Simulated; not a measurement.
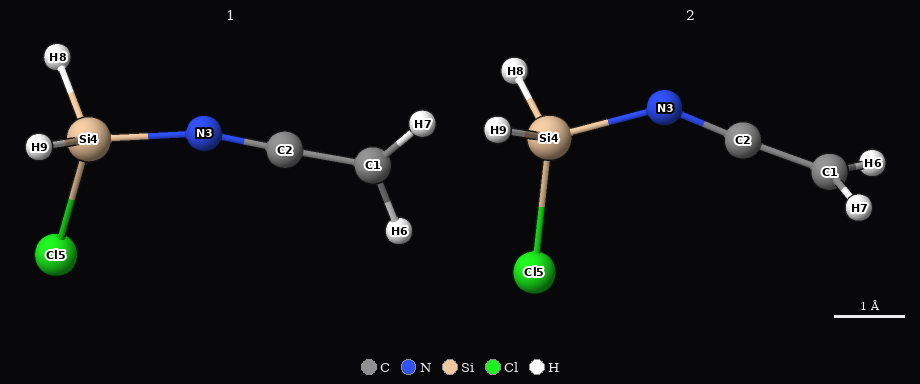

Two geometries of C$_{2}$H$_{4}$ClNSi (coarse preliminary run), drawn at one scale. One is the start of a relaxation, the other its converged end. A ball-and-stick model, seen at a tilt.

All numbers below come from an electronic-structure code, RKS PBE-D4/def2-SVP. (force threshold 0.03 eV/Å; at most 200 steps)

Which one is relaxed?

Structure 2 is the relaxed one. The start comes from a force field. The largest move after the best rigid fit is that of H7, 1.29 Å. By element the largest moves are H 1.29 Å, Cl 0.55 Å, N 0.38 Å, C 0.14 Å, Si 0.05 Å. Near-neighbour distances that change, for instance: Si4–H9 1.405 → 1.495 Å, N3–Si4 1.675 → 1.745 Å, C1–H6 1.159 → 1.099 Å, C1–H7 1.054 → 1.099 Å. Bond angles that change, for instance: C2–N3–Si4 164.4° → 140.5°, N3–Si4–H9 113.6° → 106.8°, C2–C1–H7 125.7° → 120.3°. After 16 accepted moves (19 points after the start) the energy has fallen by 51.4 kJ/mol. The largest force component goes from 3.5 to 0.0066 eV/Å. The line search rejected the trial steps at points 2, 13, 16 of the run, counted from 0. The run took 16 s on 4 threads of Intel Xeon Platinum 8488C (shared host).
